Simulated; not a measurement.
# SrCaC4 (Ca on 50 % of the Sr sites, one arrangement): spectral function in the small cell's zone

Wanted: the spectral function A(k,E) of SrCaC4 (Ca on 50 % of the Sr sites, one arrangement) along the parent's path.

Program: an electronic-structure code. Level of theory: DFT, PBEsol, plane-wave PAW, default files, scalar-relativistic. Results are calculated unless marked as measured.

The structure was built from a prototype and need not be the compound's stable phase.

### Step 1. Set-up

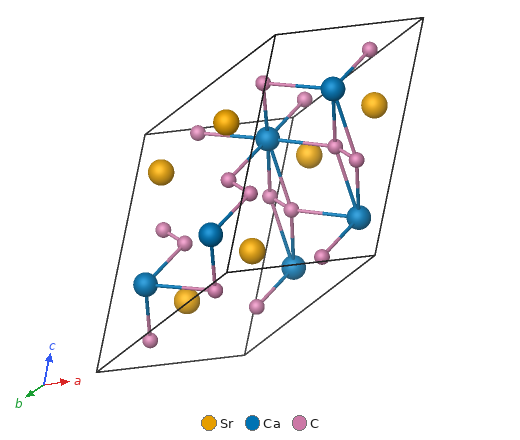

The starting structure, seen from a free direction (strontium orange, calcium blue, carbon pink). Some periodic images of atoms are drawn too.

### Step 2. Relaxing the atoms

Atoms near a foreign or missing neighbour move off the ideal sites, so they are relaxed first.

input.yaml reads:

```yaml
crystal:
  lattice:
    - [6.8205777678, 0.0, 0.0]
    - [0.0, -8.6306722932, 0.0]
    - [2.2363278701, 4.3153361466, -7.1942815194]
  atoms:
    - { symbol: Sr, position: [0.5, 0.46665, 0.25] }
    - { symbol: Sr, position: [0.5, 0.96665, 0.25] }
    - { symbol: Ca, position: [0.0, 0.71665, 0.25] }
    - { symbol: Ca, position: [0.0, 0.21665, 0.25] }
    - { symbol: Ca, position: [0.5, 0.03335, 0.75] }
    - { symbol: Ca, position: [0.5, 0.53335, 0.75] }
    - { symbol: Sr, position: [0.0, 0.28335, 0.75] }
    - { symbol: Sr, position: [0.0, 0.78335, 0.75] }
    - { symbol: C, position: [0.278, 0.802, 0.439] }
    - { symbol: C, position: [0.278, 0.302, 0.439] }
    - { symbol: C, position: [0.778, 0.052, 0.439] }
    - { symbol: C, position: [0.778, 0.552, 0.439] }
    - { symbol: C, position: [0.722, 0.613, 0.061] }
    - { symbol: C, position: [0.722, 0.113, 0.061] }
    - { symbol: C, position: [0.222, 0.863, 0.061] }
    - { symbol: C, position: [0.222, 0.363, 0.061] }
    - { symbol: C, position: [0.722, 0.698, 0.561] }
    - { symbol: C, position: [0.722, 0.198, 0.561] }
    - { symbol: C, position: [0.222, 0.948, 0.561] }
    - { symbol: C, position: [0.222, 0.448, 0.561] }
    - { symbol: C, position: [0.278, 0.887, 0.939] }
    - { symbol: C, position: [0.278, 0.387, 0.939] }
    - { symbol: C, position: [0.778, 0.137, 0.939] }
    - { symbol: C, position: [0.778, 0.637, 0.939] }
kpoints:
  mp_grid: { grid: [6, 4, 4] }
scf:
  occupations: { method: fermi_dirac, width: 0.05 }
  n_extra_bands: 25
hamiltonian:
  xc: pbesol
  pseudopotentials: { kind: paw }
output:
  forces: true
relax:
  f_tol: 0.04
  max_steps: 40
```

The run is started by

```sh
dft run input.yaml --threads 8 --pin off --max-ram 12288MiB --backend cpu --events-out ev --progress --plain --runs-dir out
```

Numbers of over 12 decimals in the logs are rounded to 6 here.

The log of the run:

```text
scf.n_extra_bands = 25 over 72 filled bands (N_el = 144.0): the run solves 97 bands
Engine: dft, x86_64-unknown-linux-gnu
Pseudopotentials: kind: paw
Pseudopotential: Sr, paw, valence charge 10, recommended cutoff 420 eV (normal), Sr.paw
Pseudopotential: Ca, paw, valence charge 10, recommended cutoff 420 eV (normal), Ca.paw
Pseudopotential: C, paw, valence charge 4, recommended cutoff 420 eV (normal), C.paw
Functional definition: PBEsol
  exchange = pbesol_x
  correlation = pbesol_c
Crystal: 24 atoms, lattice volume = 423.500 Å³
Basis set: ecut = 420 eV, 8289 PW (Γ), exchange–correlation on 96×120×120 points (8 copies of the dense FFT grid, shifted against one another)
Bands: 97, of which v1, the nominal top of the filled ones, is band 72 counted from 1 (71 counted from 0)
Symmetry: 8 space group operations
Space group: P2/c (ITA 13), of the structure as read, at distance tolerance 7.5e-5 Å
k-points: 34 of 96
Non-local potential: Sr, projectors of the file, l = 0: 3, l = 1: 2, l = 2: 2
Non-local potential: Ca, projectors of the file, l = 0: 3, l = 1: 2, l = 2: 2
Non-local potential: C, projectors of the file, l = 0: 2, l = 1: 2, l = 2: 1
PAW form: soft (Blöchl's): semilocal exchange-correlation on the pseudo side does not see the compensation charge
PAW frozen core: Sr, regenerated for the run's functional, and the local potential with it (the file was generated under x = pbe(κ = 0.804, μ = 0.219515), c = pbe(β = 0.066725))
PAW frozen core: Ca, regenerated for the run's functional, and the local potential with it (the file was generated under x = pbe(κ = 0.804, μ = 0.219515), c = pbe(β = 0.066725))
PAW frozen core: C, regenerated for the run's functional, and the local potential with it (the file was generated under x = pbe(κ = 0.804, μ = 0.219515), c = pbe(β = 0.066725))
PAW one-centre angular grid: Sr, 110 points (default); XC on 64 Gauss nodes
PAW one-centre angular grid: Ca, 110 points (default); XC on 64 Gauss nodes
PAW one-centre angular grid: C, 110 points (default); XC on 64 Gauss nodes
Initial density: superposition of atomic densities (neutral atoms: chi_scale 0, normalization atom), corrected by the library's trained network
Initial wavefunctions: pseudopotential atomic-orbital guess
Functional: x = pbesol(κ = 0.804, μ = 0.123457), c = pbesol(β = 0.046)
SCF iter   1: F=—  HF=-25083.630721 eV  |F-HF|=—  |Δ(HF+E_count)|=         —  Δρ=5.99e-3  dr2=1.84e-1  ethr=1.77e-3  ⟨swp⟩=9.8  Hψ=18268  notcnv=0  defer=207
preconditioner: auto → Resta (q_TF=auto, 2.279 Å⁻¹)  ε∞=3.1  [insulator: Δε(μ)=2.256 eV  Ē_g=14.219 eV  σ=0.050 eV  W_gap=1.00  n_scr=90 (ndim 8)  ℏωp=20.4 eV  f_vac=0.000  D(μ)=0.00/eV (n_scr^D=0)  ε∞_Penn≈3.1]
SCF iter   2: F=—  HF=-25083.597057 eV  |F-HF|=—  |Δ(HF+E_count)|=   3.37e-2  Δρ=1.88e-3  dr2=1.60e-2  ethr=1.27e-4  ⟨swp⟩=2.1  Hψ=5122  notcnv=0  defer=634
SCF iter   3: F=—  HF=-25083.599406 eV  |F-HF|=—  |Δ(HF+E_count)|=   2.35e-3  Δρ=5.36e-4  dr2=1.15e-3  ethr=1.11e-5  ⟨swp⟩=2.0  Hψ=3752  notcnv=0  defer=634
SCF iter   4: F=—  HF=-25083.600238 eV  |F-HF|=—  |Δ(HF+E_count)|=   8.32e-4  Δρ=1.03e-4  dr2=5.93e-5  ethr=7.97e-7  ⟨swp⟩=2.8  Hψ=4965  notcnv=0  defer=634
iter 5 did not close the SCF: its close was put off for the readings that it lacked (scf_convergence_deferred on its scf_iter line)
SCF iter   5: F=-25083.600264 eV  HF=-25083.600264 eV  |F-HF|=4.56e-7  |Δ(HF+E_count)|=   2.55e-5  Δρ=3.41e-5  dr2=6.84e-6  ethr=4.12e-8  ⟨swp⟩=2.0  Hψ=3932  notcnv=0  defer=634
SCF iter   6: F=-25083.600266 eV  HF=-25083.600266 eV  |F-HF|=1.98e-7  |Δ(HF+E_count)|=   1.93e-6  Δρ=1.15e-5  dr2=6.24e-7  ethr=4.75e-9  ⟨swp⟩=2.0  Hψ=9938  notcnv=0
SCF 1 converged in 6 iterations: F = -25083.600266 eV  dr2 = 6.24e-7
  greatest PAW one-centre occupation: 0.995 electrons in one spin orbital (limit 2), on the Ca atom at site 5 (counted from 0), in its partial waves of l = 0
relax step   1: F+E_penalty+E_count = -25083.60026611 eV  Δ(F+E_penalty+E_count) = +0.000e0 eV  max|allowed force component| = 8.858e0 eV/Å  Δτ_max = 0.0000 Å  (6 SCF iters, dr2 threshold 4.00e-5 eV, accepted)
Initial density: handed on by an earlier stage of this run
Initial wavefunctions: those handed on with the density
SCF iter   1: F=—  HF=-25090.553717 eV  |F-HF|=—  |Δ(HF+E_count)|=         —  Δρ=4.61e-2  dr2=7.91e0  ethr=3.10e-3  ⟨swp⟩=6.9  Hψ=13023  notcnv=0  defer=248
preconditioner: auto → Resta (q_TF=auto, 2.279 Å⁻¹)  ε∞=3.8  [insulator: Δε(μ)=1.579 eV  Ē_g=10.938 eV  σ=0.050 eV  W_gap=1.00  n_scr=90 (ndim 8)  ℏωp=18.4 eV  f_vac=0.000  D(μ)=0.00/eV (n_scr^D=0)  ε∞_Penn≈3.8]
SCF iter   2: F=—  HF=-25088.460657 eV  |F-HF|=—  |Δ(HF+E_count)|=    2.09e0  Δρ=1.92e-2  dr2=1.02e0  ethr=3.10e-3  ⟨swp⟩=3.0  Hψ=5529  notcnv=0  defer=630
SCF iter   3: F=—  HF=-25088.196572 eV  |F-HF|=—  |Δ(HF+E_count)|=   2.64e-1  Δρ=3.58e-3  dr2=4.15e-2  ethr=7.08e-4  ⟨swp⟩=2.0  Hψ=4249  notcnv=0  defer=630
SCF iter   4: F=—  HF=-25088.191738 eV  |F-HF|=—  |Δ(HF+E_count)|=   4.83e-3  Δρ=7.50e-4  dr2=3.43e-3  ethr=2.88e-5  ⟨swp⟩=2.0  Hψ=4281  notcnv=0  defer=630
SCF iter   5: F=—  HF=-25088.192054 eV  |F-HF|=—  |Δ(HF+E_count)|=   3.16e-4  Δρ=1.81e-4  dr2=9.98e-5  ethr=2.38e-6  ⟨swp⟩=2.1  Hψ=4392  notcnv=0  defer=630
SCF iter   6: F=-25088.192095 eV  HF=-25088.192100 eV  |F-HF|=4.86e-6  |Δ(HF+E_count)|=   4.61e-5  Δρ=3.91e-5  dr2=1.03e-5  ethr=6.93e-8  ⟨swp⟩=5.0  Hψ=10980  notcnv=0
SCF 2 converged in 6 iterations: F = -25088.192095 eV  dr2 = 1.03e-5
  greatest PAW one-centre occupation: 0.996 electrons in one spin orbital (limit 2), on the Ca atom at site 5 (counted from 0), in its partial waves of l = 0
relax step   2: F+E_penalty+E_count = -25088.19209506 eV  Δ(F+E_penalty+E_count) = -4.592e0 eV  max|allowed force component| = 2.403e0 eV/Å  Δτ_max = 0.1948 Å  (6 SCF iters, dr2 threshold 1.00e-4 eV, accepted)
iter 1 solved again at ethr=1.34e-3 eV; its pass at ethr=3.10e-3 eV (dr2=1.93e0 eV) is discarded
SCF iter   1: F=—  HF=-25088.242345 eV  |F-HF|=—  |Δ(HF+E_count)|=         —  Δρ=2.75e-2  dr2=1.96e0  ethr=1.34e-3  ⟨swp⟩=1.0  Hψ=16308  notcnv=0  defer=188
preconditioner: auto → Resta (q_TF=auto, 2.279 Å⁻¹)  ε∞=3.2  [insulator: Δε(μ)=1.796 eV  Ē_g=13.792 eV  σ=0.050 eV  W_gap=1.00  n_scr=90 (ndim 8)  ℏωp=20.4 eV  f_vac=0.000  D(μ)=0.00/eV (n_scr^D=0)  ε∞_Penn≈3.2]
SCF iter   2: F=—  HF=-25087.790514 eV  |F-HF|=—  |Δ(HF+E_count)|=   4.52e-1  Δρ=1.31e-2  dr2=4.50e-1  ethr=1.34e-3  ⟨swp⟩=2.0  Hψ=3105  notcnv=0  defer=188
SCF iter   3: F=—  HF=-25087.686270 eV  |F-HF|=—  |Δ(HF+E_count)|=   1.04e-1  Δρ=1.40e-3  dr2=6.39e-3  ethr=3.13e-4  ⟨swp⟩=2.9  Hψ=4711  notcnv=0  defer=560
SCF iter   4: F=—  HF=-25087.686867 eV  |F-HF|=—  |Δ(HF+E_count)|=   5.97e-4  Δρ=2.74e-4  dr2=4.67e-4  ethr=4.44e-6  ⟨swp⟩=2.0  Hψ=5394  notcnv=0  defer=642
iter 5 did not close the SCF: its close was put off for the readings that it lacked (scf_convergence_deferred on its scf_iter line)
SCF iter   5: F=-25087.686907 eV  HF=-25087.686890 eV  |F-HF|=1.74e-5  |Δ(HF+E_count)|=   2.26e-5  Δρ=8.64e-5  dr2=3.54e-5  ethr=3.24e-7  ⟨swp⟩=2.2  Hψ=4402  notcnv=0  defer=642
SCF iter   6: F=-25087.686913 eV  HF=-25087.686913 eV  |F-HF|=1.55e-8  |Δ(HF+E_count)|=   2.28e-5  Δρ=1.55e-5  dr2=1.00e-6  ethr=2.46e-8  ⟨swp⟩=3.0  Hψ=10482  notcnv=0
SCF 3 converged in 6 iterations: F = -25087.686913 eV  dr2 = 1.00e-6
relax step   3: F+E_penalty+E_count = -25087.68691273 eV  Δ(F+E_penalty+E_count) = +5.052e-1 eV  max|allowed force component| = 3.769e0 eV/Å  Δτ_max = 0.1950 Å  (6 SCF iters, dr2 threshold 1.00e-4 eV, rejected (line search))
[...]
relax step   4: F+E_penalty+E_count = -25088.48555392 eV  Δ(F+E_penalty+E_count) = -2.935e-1 eV  max|allowed force component| = 2.029e0 eV/Å  Δτ_max = 0.0951 Å  (7 SCF iters, accepted)
[...]
relax step   5: F+E_penalty+E_count = -25088.75133457 eV  Δ(F+E_penalty+E_count) = -2.658e-1 eV  max|allowed force component| = 9.626e-2 eV/Å  Δτ_max = 0.0439 Å  (5 SCF iters, dr2 threshold 1.00e-4 eV, accepted)
[...]
relax step   6: F+E_penalty+E_count = -25088.75368505 eV  Δ(F+E_penalty+E_count) = -2.350e-3 eV  max|allowed force component| = 9.884e-2 eV/Å  Δτ_max = 0.0078 Å  (5 SCF iters, accepted)
SCF iter   1: F=—  HF=-25088.756398 eV  |F-HF|=—  |Δ(HF+E_count)|=         —  Δρ=1.16e-3  dr2=3.26e-3  ethr=2.34e-5  ⟨swp⟩=2.1  Hψ=5680  notcnv=0  defer=630
preconditioner: auto → Resta (q_TF=auto, 2.279 Å⁻¹)  ε∞=3.1  [insulator: Δε(μ)=1.861 eV  Ē_g=13.984 eV  σ=0.050 eV  W_gap=1.00  n_scr=90 (ndim 8)  ℏωp=20.4 eV  f_vac=0.000  D(μ)=0.00/eV (n_scr^D=0)  ε∞_Penn≈3.1]
SCF iter   2: F=—  HF=-25088.755679 eV  |F-HF|=—  |Δ(HF+E_count)|=   7.19e-4  Δρ=5.46e-4  dr2=7.04e-4  ethr=2.27e-6  ⟨swp⟩=1.1  Hψ=3841  notcnv=0  defer=630
SCF iter   3: F=—  HF=-25088.755549 eV  |F-HF|=—  |Δ(HF+E_count)|=   1.30e-4  Δρ=5.91e-5  dr2=1.03e-5  ethr=4.89e-7  ⟨swp⟩=2.0  Hψ=4010  notcnv=0  defer=630
SCF iter   4: F=—  HF=-25088.754932 eV  |F-HF|=—  |Δ(HF+E_count)|=   6.17e-4  Δρ=1.30e-5  dr2=1.06e-6  ethr=7.15e-9  ⟨swp⟩=2.0  Hψ=4061  notcnv=0  defer=630
SCF iter   5: F=-25088.754932 eV  HF=-25088.754932 eV  |F-HF|=7.89e-9  |Δ(HF+E_count)|=   1.24e-7  Δρ=4.17e-6  dr2=6.57e-8  ethr=6.94e-11  ⟨swp⟩=4.0  Hψ=13402  notcnv=0
SCF 7 converged in 5 iterations: F = -25088.754932 eV  dr2 = 6.57e-8
relax step   7: F+E_penalty+E_count = -25088.75493232 eV  Δ(F+E_penalty+E_count) = -1.247e-3 eV  max|allowed force component| = 5.425e-3 eV/Å  Δτ_max = 0.0064 Å  (5 SCF iters, accepted)
SCF converged after 5 iterations
Free energy (F): -25088.754932 eV
Harris-Foulkes:  -25088.754932 eV  (|F-HF|=7.89e-9)
Internal energy: -25088.754932 eV  (E = F + TS)
E sigma→0 (E₀):  -25088.754932 eV
Fermi energy:    5.416338 eV
--- Per-component energies (eV) ---
  E_band       = -1068.937738
  E_kinetic    = 3465.553630
  E_local      = -7539.825549  (includes V_loc(G=0)·N_el)
  E_nonlocal   = 1522.198248
  E_hartree    = 2130.974345
  E_xc         = -1976.198663
  E_vxc        = -2253.015147  (∫ρ·V_xc dr)
  E_paw        = -15444.027294  (= ΣΔE_a)
  E_vpaw       = -525.793419  (= ΣTr[D̂ρ^β])
  E_aug_tail   = 0.000085  (compensation charges beyond the density's cutoff)
  E_ewald      = -7248.779907
  E_core_change = 1.350175  (= ΣΔE_core)
  E_smearing   = -0.000000  (= −TS)
  E_closure    = -0.000000  (closes the sum)
  Σ components = -25088.754932   (vs F -25088.754932, Δ=0.00e0)
--- Forces (eV/Å), atoms counted from 1 ---
  atom   1  Sr     0.00000000    -0.00167793    -0.00000000
  atom   2  Sr     0.00000000    -0.00167793    -0.00000000
  atom   3  Ca     0.00000000     0.00054101     0.00000000
  atom   4  Ca     0.00000000     0.00054101     0.00000000
  atom   5  Ca     0.00000000    -0.00054101     0.00000000
  atom   6  Ca     0.00000000    -0.00054101     0.00000000
  atom   7  Sr    -0.00000000     0.00167793    -0.00000000
  atom   8  Sr    -0.00000000     0.00167793    -0.00000000
  atom   9  C     -0.00244211     0.00491903     0.00542466
  atom  10  C     -0.00244211     0.00491903     0.00542466
  atom  11  C     -0.00088997    -0.00059893    -0.00031874
  atom  12  C     -0.00088997    -0.00059893    -0.00031874
  atom  13  C      0.00244211     0.00491903    -0.00542466
  atom  14  C      0.00244211     0.00491903    -0.00542466
  atom  15  C      0.00088997    -0.00059893     0.00031874
  atom  16  C      0.00088997    -0.00059893     0.00031874
  atom  17  C      0.00088997     0.00059893     0.00031874
  atom  18  C      0.00088997     0.00059893     0.00031874
  atom  19  C      0.00244211    -0.00491903    -0.00542466
  atom  20  C      0.00244211    -0.00491903    -0.00542466
  atom  21  C     -0.00088997     0.00059893    -0.00031874
  atom  22  C     -0.00088997     0.00059893    -0.00031874
  atom  23  C     -0.00244211    -0.00491903     0.00542466
  atom  24  C     -0.00244211    -0.00491903     0.00542466
  max |Σ_I F_I| component: 4.34e-18 eV/Å
--- Relaxed structure (7 steps of the walk, 6 accepted, 0 SCFs on fresh bases) ---
  F+E_penalty+E_count = -25088.75493232 eV   max|allowed force component| = 5.425e-3 eV/Å
  atoms:
    - { symbol: Sr, position: [0.5, 0.466927, 0.250000] }
    - { symbol: Sr, position: [0.5, 0.966927, 0.250000] }
    - { symbol: Ca, position: [0.0, 0.718625, 0.250000] }
    - { symbol: Ca, position: [0.0, 0.218625, 0.250000] }
    - { symbol: Ca, position: [0.500000, 0.031375, 0.750000] }
    - { symbol: Ca, position: [0.500000, 0.531375, 0.750000] }
    - { symbol: Sr, position: [-2.7755575615628914e-17, 0.283073, 0.750000] }
    - { symbol: Sr, position: [-2.7755575615628914e-17, 0.783073, 0.750000] }
    - { symbol: C, position: [0.259054, 0.794888, 0.435045] }
    - { symbol: C, position: [0.259054, 0.294888, 0.435045] }
    - { symbol: C, position: [0.788830, 0.042861, 0.446149] }
    - { symbol: C, position: [0.788830, 0.542861, 0.446149] }
    - { symbol: C, position: [0.740946, 0.609843, 0.064955] }
    - { symbol: C, position: [0.740946, 0.109843, 0.064955] }
    - { symbol: C, position: [0.211170, 0.846713, 0.053851] }
    - { symbol: C, position: [0.211170, 0.346713, 0.053851] }
    - { symbol: C, position: [0.711170, 0.707139, 0.553851] }
    - { symbol: C, position: [0.711170, 0.207139, 0.553851] }
    - { symbol: C, position: [0.240946, 0.955112, 0.564955] }
    - { symbol: C, position: [0.240946, 0.455112, 0.564955] }
    - { symbol: C, position: [0.288830, 0.903287, 0.946149] }
    - { symbol: C, position: [0.288830, 0.403287, 0.946149] }
    - { symbol: C, position: [0.759054, 0.140157, 0.935045] }
    - { symbol: C, position: [0.759054, 0.640157, 0.935045] }
```

Wall time 47 s (8 threads of Intel Xeon at 2.60GHz (Ice Lake), shared host); peak memory 2.6 GiB; 6 min of CPU time.

Relaxation path:

```csv
step,energy less that of the first step (eV),largest force component (eV/Å)
1,0.0000,8.8580
2,-4.5918,2.4034
3,-4.0866,3.7687
4,-4.8853,2.0294
5,-5.1511,0.0963
6,-5.1534,0.0988
7,-5.1547,0.0054
```

Relaxation step 3 was tried and not accepted.

The run keeps the 8 symmetry operations that it works with, so distortions that break them were not tested.

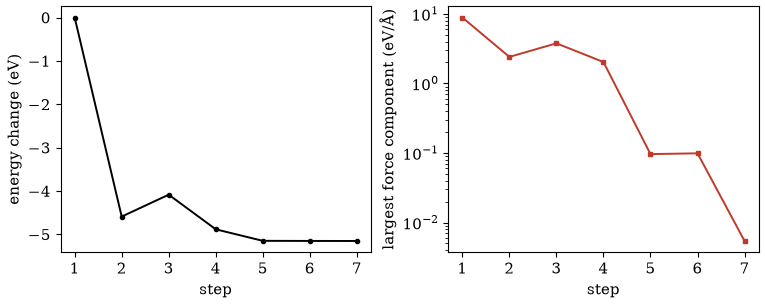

Energy and largest force along the relaxation.

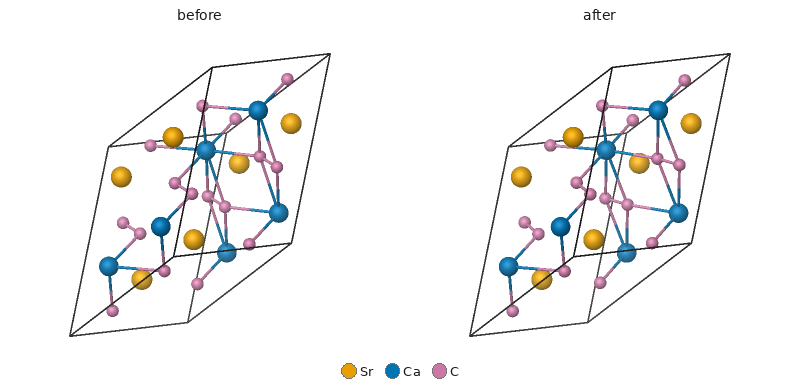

Before and after, at one scale.

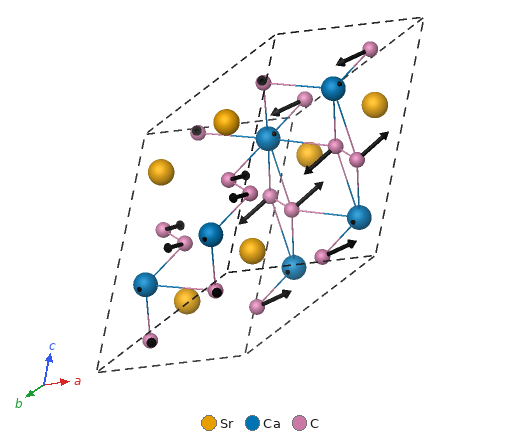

Displacements in the relaxation, exaggerated; the longest in the cell stands for 0.15 Å. Some periodic images of atoms are drawn too.

The atoms that moved most (Å):

```csv
atom,dx,dy,dz,length
C17,-0.090,-0.110,0.051,0.151
C22,0.090,-0.110,-0.051,0.151
C18,-0.090,-0.110,0.051,0.151
C12,0.090,0.110,-0.051,0.151
C21,0.090,-0.110,-0.051,0.151
C16,-0.090,0.110,0.051,0.151
C11,0.090,0.110,-0.051,0.151
C15,-0.090,0.110,0.051,0.151
```

The relaxed structure:

```cif
data_structure
_symmetry_space_group_name_H-M 'P 1'
_symmetry_Int_Tables_number 1
_cell_length_a 6.8206
_cell_length_b 8.6307
_cell_length_c 8.6822
_cell_angle_alpha 119.804
_cell_angle_beta 75.074
_cell_angle_gamma 90.000
_cell_volume 423.50
loop_
_atom_site_label
_atom_site_type_symbol
_atom_site_fract_x
_atom_site_fract_y
_atom_site_fract_z
_atom_site_occupancy
Sr1 Sr 0.50000 0.46693 0.25000 1
Sr2 Sr 0.50000 0.96693 0.25000 1
Ca3 Ca 0.00000 0.71863 0.25000 1
Ca4 Ca 0.00000 0.21863 0.25000 1
Ca5 Ca 0.50000 0.03137 0.75000 1
Ca6 Ca 0.50000 0.53137 0.75000 1
Sr7 Sr 0.00000 0.28307 0.75000 1
Sr8 Sr 0.00000 0.78307 0.75000 1
C9 C 0.25905 0.79489 0.43505 1
C10 C 0.25905 0.29489 0.43505 1
C11 C 0.78883 0.04286 0.44615 1
C12 C 0.78883 0.54286 0.44615 1
C13 C 0.74095 0.60984 0.06495 1
C14 C 0.74095 0.10984 0.06495 1
C15 C 0.21117 0.84671 0.05385 1
C16 C 0.21117 0.34671 0.05385 1
C17 C 0.71117 0.70714 0.55385 1
C18 C 0.71117 0.20714 0.55385 1
C19 C 0.24095 0.95511 0.56495 1
C20 C 0.24095 0.45511 0.56495 1
C21 C 0.28883 0.90329 0.94615 1
C22 C 0.28883 0.40329 0.94615 1
C23 C 0.75905 0.14016 0.93505 1
C24 C 0.75905 0.64016 0.93505 1
```

Numbers from this step:

```yaml
free_energy: -25088.7549 eV
fermi_energy: 5.416 eV
gap_by_band_count: 1.862 eV
symmetry_operations: 8
```

The relaxation ends 215 meV an atom lower, with a largest force component of 0.0054 eV/Å.

(Continued in part 2 of 4.)

[Logs are printed without paths, hosts, clocks, repeated set-up lines and the standing remarks that a program may print on its own settings, such as how far it seeks lower states.]

[Hosts, paths, dates, database ids (printed as entryN), source tags and the programs' standing remarks are cut or masked in the printed files.]

[Maps of the electrostatic potential energy from the program leave out the sawtooth potential of an applied field or a dipole correction, so their vacuum need not be flat; work functions include it.]
